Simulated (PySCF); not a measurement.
# C₂H₄N₂Si: core binding energies at several levels of theory, part 2 of 4

PySCF 2.14.0. Atoms count from 0.

**4. X-ray photoelectron lines: PBE0, X2C**

What the job is given:

```
{"job": {"kind": "xps", "xc": "PBE0"}, "charge": 0, "multiplicity": 1}
C     -1.847443    -0.214560    -0.408973
N     -0.663320     0.035104    -0.769629
Si     0.531772     0.855109     0.202324
C      1.917251    -0.354412     0.475636
N      2.782965    -1.101637     0.666613
H     -2.537541    -0.740575    -1.093887
H     -2.278927     0.058181     0.578414
H      1.086990     2.002683    -0.557028
H      0.049496     1.276301     1.553893
```

Method: delta-SCF UKS PBE0, pcX-2 on the ionised atom, pcseg-1 elsewhere, spin-free X2C.

Log:

```text
ground state, core basis on atom 0 (C), 125 functions
  cycle   1  E = -477.80518218  |g| = 4.12e-01
  cycle   2  E = -477.68488540  |g| = 8.42e-01
  cycle   3  E = -477.84745044  |g| = 9.61e-02
  cycle   4  E = -477.84861073  |g| = 6.60e-02
  cycle   5  E = -477.84950162  |g| = 1.77e-02
  cycle   6  E = -477.84958008  |g| = 2.19e-03
  cycle   7  E = -477.84958164  |g| = 7.24e-04
  cycle   8  E = -477.84958094  |g| = 1.34e-04
  E(ground) = -477.84947086 Eh
hole in C 1s of atom 0
  cycle   1  E = -466.54275328  |g| = 1.50e+00
  cycle   2  E = -464.61837484  |g| = 2.07e+00
  cycle   3  E = -466.70490987  |g| = 8.33e-01
  cycle   4  E = -466.99790715  |g| = 4.71e-01
  cycle   5  E = -467.07316801  |g| = 2.39e-01
  cycle   6  E = -467.09437092  |g| = 1.16e-01
  cycle   7  E = -467.10004768  |g| = 1.67e-02
  cycle   8  E = -467.10025078  |g| = 8.17e-03
  cycle   9  E = -467.10034263  |g| = 3.89e-03
  cycle  10  E = -467.10040090  |g| = 2.49e-03
  cycle  11  E = -467.10042678  |g| = 9.76e-04
  cycle  12  E = -467.10042998  |g| = 2.48e-04
  E(ion) = -467.10036002 Eh   <S^2> = 0.8003   hole on atom = 1.000   binding energy = 292.498 eV
ground state, core basis on atom 1 (N), 125 functions
  cycle   1  E = -477.86178007  |g| = 7.57e-02
  cycle   2  E = -477.86133573  |g| = 5.31e-02
  cycle   3  E = -477.86144278  |g| = 4.86e-02
  cycle   4  E = -477.86194520  |g| = 6.41e-03
  cycle   5  E = -477.86195393  |g| = 1.21e-03
  cycle   6  E = -477.86195311  |g| = 1.30e-04
  E(ground) = -477.86182818 Eh
hole in N 1s of atom 1
  cycle   1  E = -462.28040765  |g| = 1.87e+00
  cycle   2  E = -460.49590717  |g| = 2.36e+00
  cycle   3  E = -462.65190182  |g| = 7.85e-01
  cycle   4  E = -462.85881593  |g| = 5.46e-01
  cycle   5  E = -462.95738922  |g| = 2.59e-01
  cycle   6  E = -462.98774365  |g| = 6.55e-02
  cycle   7  E = -462.98943489  |g| = 1.15e-02
  cycle   8  E = -462.98952805  |g| = 4.20e-03
  cycle   9  E = -462.98955498  |g| = 2.12e-03
  cycle  10  E = -462.98956723  |g| = 7.03e-04
  cycle  11  E = -462.98956854  |g| = 1.95e-04
  E(ion) = -462.98948473 Eh   <S^2> = 0.7729   hole on atom = 1.000   binding energy = 404.697 eV
ground state, core basis on atom 2 (Si), 136 functions
  cycle   1  E = -477.91783790  |g| = 2.11e-01
  cycle   2  E = -477.91755513  |g| = 5.78e-02
  cycle   3  E = -477.91662904  |g| = 8.46e-02
  cycle   4  E = -477.91813769  |g| = 1.65e-02
  cycle   5  E = -477.91818687  |g| = 5.60e-03
  cycle   6  E = -477.91819347  |g| = 8.91e-04
  cycle   7  E = -477.91819376  |g| = 8.60e-05
  E(ground) = -477.91820295 Eh
hole in Si 1s of atom 2
  cycle   1  E = -409.01021236  |g| = 4.38e+00
  cycle   2  E = -409.20104524  |g| = 2.01e+00
  cycle   3  E = -409.43566247  |g| = 1.14e+00
  cycle   4  E = -409.91353028  |g| = 6.13e-01
  cycle   5  E = -410.06847237  |g| = 1.67e-01
  cycle   6  E = -410.08159423  |g| = 3.57e-02
  cycle   7  E = -410.08220880  |g| = 1.12e-02
  cycle   8  E = -410.08226370  |g| = 5.19e-03
  cycle   9  E = -410.08227477  |g| = 1.05e-03
  cycle  10  E = -410.08227556  |g| = 2.50e-04
  E(ion) = -410.08224884 Eh   <S^2> = 0.7519   hole on atom = 1.000   binding energy = 1845.910 eV
hole in Si 2p of atom 2
  cycle   1  E = -473.62193358  |g| = 1.22e+00
  cycle   2  E = -473.48212750  |g| = 1.10e+00
  cycle   3  E = -473.76516114  |g| = 6.27e-01
  cycle   4  E = -473.93438830  |g| = 1.64e-01
  cycle   5  E = -473.94485780  |g| = 5.49e-02
  cycle   6  E = -473.94634741  |g| = 1.19e-02
  cycle   7  E = -473.94642299  |g| = 3.11e-03
  cycle   8  E = -473.94642723  |g| = 1.42e-03
  cycle   9  E = -473.94642866  |g| = 5.21e-04
  cycle  10  E = -473.94642869  |g| = 1.87e-04
  E(ion) = -473.94643430 Eh   <S^2> = 0.7526   hole on atom = 1.002   binding energy = 108.077 eV
  2p3/2 = 107.840 eV   2p1/2 = 108.457 eV
ground state, core basis on atom 3 (C), 125 functions
  cycle   1  E = -477.85230111  |g| = 6.20e-02
  cycle   2  E = -477.85192890  |g| = 4.81e-02
  cycle   3  E = -477.85188638  |g| = 5.06e-02
  cycle   4  E = -477.85243872  |g| = 5.58e-03
  cycle   5  E = -477.85244528  |g| = 1.71e-03
  cycle   6  E = -477.85244451  |g| = 2.17e-04
  E(ground) = -477.85235236 Eh
hole in C 1s of atom 3
  cycle   1  E = -466.60136972  |g| = 1.51e+00
  cycle   2  E = -464.61981136  |g| = 2.09e+00
  cycle   3  E = -466.85422452  |g| = 7.13e-01
  cycle   4  E = -467.04131499  |g| = 4.80e-01
  cycle   5  E = -467.12226494  |g| = 1.94e-01
  cycle   6  E = -467.13801597  |g| = 6.21e-02
  cycle   7  E = -467.13969480  |g| = 2.54e-02
  cycle   8  E = -467.14000446  |g| = 9.12e-03
  cycle   9  E = -467.14011912  |g| = 4.30e-03
  cycle  10  E = -467.14020089  |g| = 2.16e-03
  cycle  11  E = -467.14022155  |g| = 4.70e-04
  cycle  12  E = -467.14022247  |g| = 1.04e-04
  E(ion) = -467.14012717 Eh   <S^2> = 0.8017   hole on atom = 1.000   binding energy = 291.494 eV
ground state, core basis on atom 4 (N), 125 functions
  cycle   1  E = -477.85971092  |g| = 7.87e-02
  cycle   2  E = -477.85841726  |g| = 8.52e-02
  cycle   3  E = -477.85930270  |g| = 5.60e-02
  cycle   4  E = -477.85997130  |g| = 3.78e-03
  cycle   5  E = -477.85997325  |g| = 7.24e-04
  cycle   6  E = -477.85997405  |g| = 1.37e-04
  E(ground) = -477.86000554 Eh
hole in N 1s of atom 4
  cycle   1  E = -462.28320288  |g| = 1.85e+00
  cycle   2  E = -459.93152093  |g| = 2.48e+00
  cycle   3  E = -462.63077499  |g| = 7.84e-01
  cycle   4  E = -462.87473867  |g| = 4.81e-01
  cycle   5  E = -462.95995925  |g| = 2.03e-01
  cycle   6  E = -462.97633047  |g| = 5.36e-02
  cycle   7  E = -462.97751524  |g| = 1.62e-02
  cycle   8  E = -462.97769423  |g| = 7.30e-03
  cycle   9  E = -462.97774679  |g| = 4.00e-03
  cycle  10  E = -462.97777277  |g| = 1.79e-03
  cycle  11  E = -462.97778150  |g| = 6.13e-04
  cycle  12  E = -462.97778233  |g| = 1.35e-04
  E(ion) = -462.97779416 Eh   <S^2> = 0.7912   hole on atom = 1.000   binding energy = 404.966 eV
```

It took 44 s on 1 thread of Arm Neoverse N1, shared host; peak memory 0.48 GiB.

Binding energies by hole, beside the orbital energy of the ground state; the difference holds orbital relaxation and, for a density functional, its self-interaction error:

```csv
hole,stands for,environment,ΔSCF (eV; 2p as the shell's mean),−ε (eV),⟨S²⟩
C1s on C0,C0,C=N carbon,292.50,280.7,0.800
N1s on N1,N1,imine nitrogen,404.70,392.1,0.773
Si1s on Si2,Si2,"silicon bonded to C, N, 2 H",1845.91,1808.0,0.752
Si2p on Si2,Si2,"silicon bonded to C, N, 2 H",108.05,100.9,0.753
C1s on C3,C3,nitrile carbon,291.49,279.2,0.802
N1s on N4,N4,nitrile nitrogen,404.97,392.0,0.791
```

With the spin-orbit splitting: Si2 2p3/2 107.84, 2p1/2 108.46 eV. The table gives each 2p level as the mean over the whole 2p shell (two parts 2p3/2, one part 2p1/2), which differs a little from the single hole in the log.

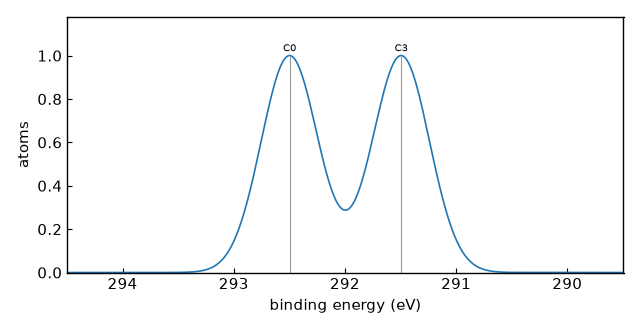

The C1s photoelectron lines, weighted by the number of atoms. Lines are broadened to a width of 0.60 eV (Gaussian).

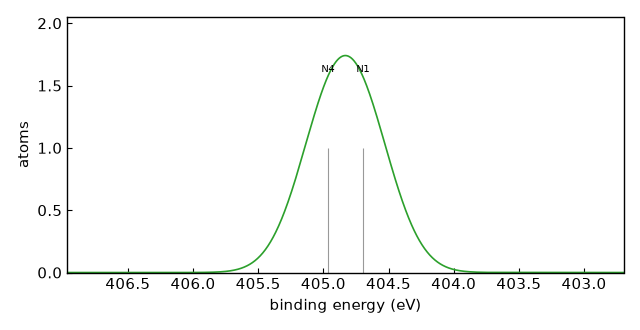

The N1s photoelectron lines, weighted by the number of atoms. Lines are broadened to a width of 0.60 eV (Gaussian).

**5. X-ray photoelectron lines: PBE, X2C**

Settings changed since step 4:

```diff
@@ -1,2 +1,2 @@
-{"job": {"kind": "xps", "xc": "PBE0"}, "charge": 0, "multiplicity": 1}
+{"job": {"kind": "xps", "xc": "PBE"}, "charge": 0, "multiplicity": 1}
 C     -1.847443    -0.214560    -0.408973
```

Method: delta-SCF UKS PBE, pcX-2 on the ionised atom, pcseg-1 elsewhere, spin-free X2C.

Log:

```text
ground state, core basis on atom 0 (C), 125 functions
  cycle   1  E = -477.77304976  |g| = 4.48e-01
  cycle   2  E = -477.50595248  |g| = 1.13e+00
  cycle   3  E = -477.81226984  |g| = 2.30e-01
  cycle   4  E = -477.82230490  |g| = 1.01e-01
  cycle   5  E = -477.82410770  |g| = 4.83e-02
  cycle   6  E = -477.82466060  |g| = 8.53e-03
  cycle   7  E = -477.82468088  |g| = 1.89e-03
  cycle   8  E = -477.82468206  |g| = 3.15e-04
  E(ground) = -477.82453289 Eh
hole in C 1s of atom 0
  cycle   1  E = -466.53500761  |g| = 1.51e+00
  cycle   2  E = -463.45736713  |g| = 2.53e+00
  cycle   3  E = -464.14747547  |g| = 1.91e+00
  cycle   4  E = -466.99780856  |g| = 4.70e-01
  cycle   5  E = -466.91570606  |g| = 6.21e-01
  cycle   6  E = -467.07431701  |g| = 2.00e-01
  cycle   7  E = -467.09291586  |g| = 6.47e-02
  cycle   8  E = -467.09498087  |g| = 1.16e-02
  cycle   9  E = -467.09505431  |g| = 5.37e-03
  cycle  10  E = -467.09507724  |g| = 1.06e-03
  cycle  11  E = -467.09507889  |g| = 8.17e-04
  cycle  12  E = -467.09507966  |g| = 2.58e-04
  E(ion) = -467.09497839 Eh   <S^2> = 0.7803   hole on atom = 1.000   binding energy = 291.966 eV
ground state, core basis on atom 1 (N), 125 functions
  cycle   1  E = -477.83622757  |g| = 9.46e-02
  cycle   2  E = -477.83422669  |g| = 1.00e-01
  cycle   3  E = -477.83453203  |g| = 9.35e-02
  cycle   4  E = -477.83640129  |g| = 2.11e-02
  cycle   5  E = -477.83650096  |g| = 2.85e-03
  cycle   6  E = -477.83650271  |g| = 5.26e-04
  cycle   7  E = -477.83650206  |g| = 1.84e-04
  E(ground) = -477.83633869 Eh
hole in N 1s of atom 1
  cycle   1  E = -462.26671456  |g| = 1.88e+00
  cycle   2  E = -458.67768187  |g| = 2.85e+00
  cycle   3  E = -459.71790635  |g| = 1.95e+00
  cycle   4  E = -462.94669154  |g| = 2.38e-01
  cycle   5  E = -462.90772510  |g| = 3.77e-01
  cycle   6  E = -462.97157778  |g| = 8.94e-02
  cycle   7  E = -462.97506558  |g| = 2.01e-02
  cycle   8  E = -462.97528027  |g| = 4.30e-03
  cycle   9  E = -462.97528989  |g| = 1.15e-03
  cycle  10  E = -462.97529159  |g| = 7.91e-04
  cycle  11  E = -462.97529176  |g| = 4.10e-04
  E(ion) = -462.97517807 Eh   <S^2> = 0.7669   hole on atom = 1.000   binding energy = 404.393 eV
ground state, core basis on atom 2 (Si), 136 functions
  cycle   1  E = -477.89324253  |g| = 2.70e-01
  cycle   2  E = -477.89205498  |g| = 9.23e-02
  cycle   3  E = -477.88465445  |g| = 2.00e-01
  cycle   4  E = -477.89328263  |g| = 4.53e-02
  cycle   5  E = -477.89363590  |g| = 1.85e-02
  cycle   6  E = -477.89371112  |g| = 3.69e-03
  cycle   7  E = -477.89371356  |g| = 4.65e-04
  E(ground) = -477.89372708 Eh
hole in Si 1s of atom 2
  cycle   1  E = -409.02143254  |g| = 4.42e+00
  cycle   2  E = -407.79192221  |g| = 2.85e+00
  cycle   3  E = -407.65199242  |g| = 2.08e+00
  cycle   4  E = -409.65013656  |g| = 9.93e-01
  cycle   5  E = -409.94828602  |g| = 5.56e-01
  cycle   6  E = -410.08568607  |g| = 1.82e-01
  cycle   7  E = -410.10084049  |g| = 7.52e-02
  cycle   8  E = -410.10275163  |g| = 3.98e-02
  cycle   9  E = -410.10352064  |g| = 7.17e-03
  cycle  10  E = -410.10354988  |g| = 1.27e-03
  cycle  11  E = -410.10355130  |g| = 4.26e-04
  E(ion) = -410.10351968 Eh   <S^2> = 0.7515   hole on atom = 1.000   binding energy = 1844.666 eV
hole in Si 2p of atom 2
  cycle   1  E = -473.60887951  |g| = 1.23e+00
  cycle   2  E = -472.65938288  |g| = 1.74e+00
  cycle   3  E = -473.35536632  |g| = 1.10e+00
  cycle   4  E = -473.88168048  |g| = 3.51e-01
  cycle   5  E = -473.92228257  |g| = 1.63e-01
  cycle   6  E = -473.93528876  |g| = 5.65e-02
  cycle   7  E = -473.93682162  |g| = 2.26e-02
  cycle   8  E = -473.93702499  |g| = 8.64e-03
  cycle   9  E = -473.93705766  |g| = 2.73e-03
  cycle  10  E = -473.93706188  |g| = 3.78e-04
  E(ion) = -473.93707569 Eh   <S^2> = 0.7517   hole on atom = 1.002   binding energy = 107.666 eV
  2p3/2 = 107.423 eV   2p1/2 = 108.048 eV
ground state, core basis on atom 3 (C), 125 functions
  cycle   1  E = -477.82691591  |g| = 7.85e-02
  cycle   2  E = -477.82496298  |g| = 9.90e-02
  cycle   3  E = -477.82529618  |g| = 9.24e-02
  cycle   4  E = -477.82712811  |g| = 1.65e-02
  cycle   5  E = -477.82718452  |g| = 6.54e-03
  cycle   6  E = -477.82719518  |g| = 1.04e-03
  cycle   7  E = -477.82719469  |g| = 2.29e-04
  E(ground) = -477.82706805 Eh
hole in C 1s of atom 3
  cycle   1  E = -466.59026834  |g| = 1.52e+00
  cycle   2  E = -460.43495150  |g| = 2.95e+00
  cycle   3  E = -461.74410848  |g| = 2.24e+00
  cycle   4  E = -466.85916546  |g| = 8.06e-01
  cycle   5  E = -466.14894929  |g| = 1.14e+00
  cycle   6  E = -467.08347062  |g| = 3.31e-01
  cycle   7  E = -467.09773406  |g| = 2.59e-01
  cycle   8  E = -467.13136854  |g| = 6.03e-02
  cycle   9  E = -467.13319496  |g| = 1.44e-02
  cycle  10  E = -467.13334370  |g| = 3.87e-03
  cycle  11  E = -467.13335456  |g| = 2.39e-03
  cycle  12  E = -467.13335980  |g| = 6.12e-04
  cycle  13  E = -467.13336037  |g| = 4.96e-04
  E(ion) = -467.13324364 Eh   <S^2> = 0.7808   hole on atom = 1.000   binding energy = 290.994 eV
ground state, core basis on atom 4 (N), 125 functions
  cycle   1  E = -477.83447636  |g| = 9.90e-02
  cycle   2  E = -477.82907445  |g| = 1.63e-01
  cycle   3  E = -477.83295544  |g| = 9.46e-02
  cycle   4  E = -477.83488499  |g| = 1.13e-02
  cycle   5  E = -477.83491434  |g| = 1.86e-03
  cycle   6  E = -477.83491490  |g| = 4.12e-04
  E(ground) = -477.83495321 Eh
hole in N 1s of atom 4
  cycle   1  E = -462.27385630  |g| = 1.86e+00
  cycle   2  E = -457.46828601  |g| = 3.04e+00
  cycle   3  E = -458.88103328  |g| = 1.92e+00
  cycle   4  E = -462.30694617  |g| = 9.67e-01
  cycle   5  E = -462.91070421  |g| = 3.15e-01
  cycle   6  E = -462.91862286  |g| = 3.04e-01
  cycle   7  E = -462.95966682  |g| = 1.36e-01
  cycle   8  E = -462.96926833  |g| = 2.36e-02
  cycle   9  E = -462.96956043  |g| = 1.42e-02
  cycle  10  E = -462.96963589  |g| = 9.67e-03
  cycle  11  E = -462.96966684  |g| = 2.90e-03
  cycle  12  E = -462.96967435  |g| = 5.76e-04
  cycle  13  E = -462.96967481  |g| = 2.16e-04
  E(ion) = -462.96969687 Eh   <S^2> = 0.7808   hole on atom = 1.000   binding energy = 404.504 eV
```

Run time: 25 s. Hardware: 1 thread of Arm Neoverse N1, shared host; peak memory 0.48 GiB.

Binding energies by hole, beside the orbital energy of the ground state; the difference holds orbital relaxation and, for a density functional, its self-interaction error:

```csv
hole,stands for,environment,ΔSCF (eV; 2p as the shell's mean),−ε (eV),⟨S²⟩
C1s on C0,C0,C=N carbon,291.97,271.3,0.780
N1s on N1,N1,imine nitrogen,404.39,381.2,0.767
Si1s on Si2,Si2,"silicon bonded to C, N, 2 H",1844.67,1784.8,0.751
Si2p on Si2,Si2,"silicon bonded to C, N, 2 H",107.63,95.3,0.752
C1s on C3,C3,nitrile carbon,290.99,269.9,0.781
N1s on N4,N4,nitrile nitrogen,404.50,381.0,0.781
```

With the spin-orbit splitting: Si2 2p3/2 107.42, 2p1/2 108.05 eV. The table gives each 2p level as the mean over the whole 2p shell (two parts 2p3/2, one part 2p1/2), which differs a little from the single hole in the log.

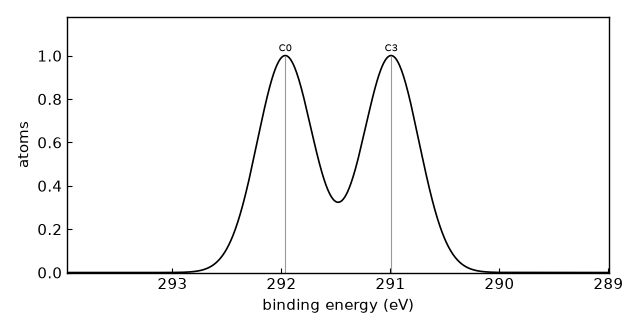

The C1s photoelectron lines, weighted by the number of atoms. Lines are broadened to a width of 0.60 eV (Gaussian).

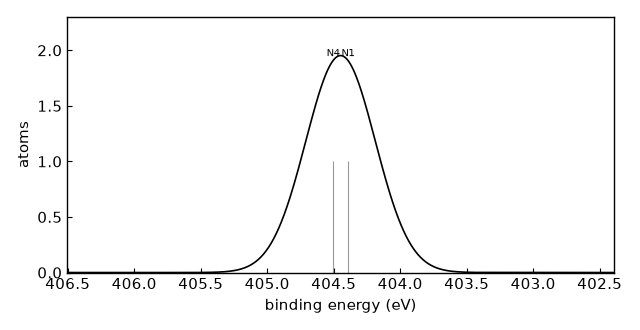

The N1s photoelectron lines, weighted by the number of atoms. Lines are broadened to a width of 0.60 eV (Gaussian).

(Part 2 of 4 ends here.)
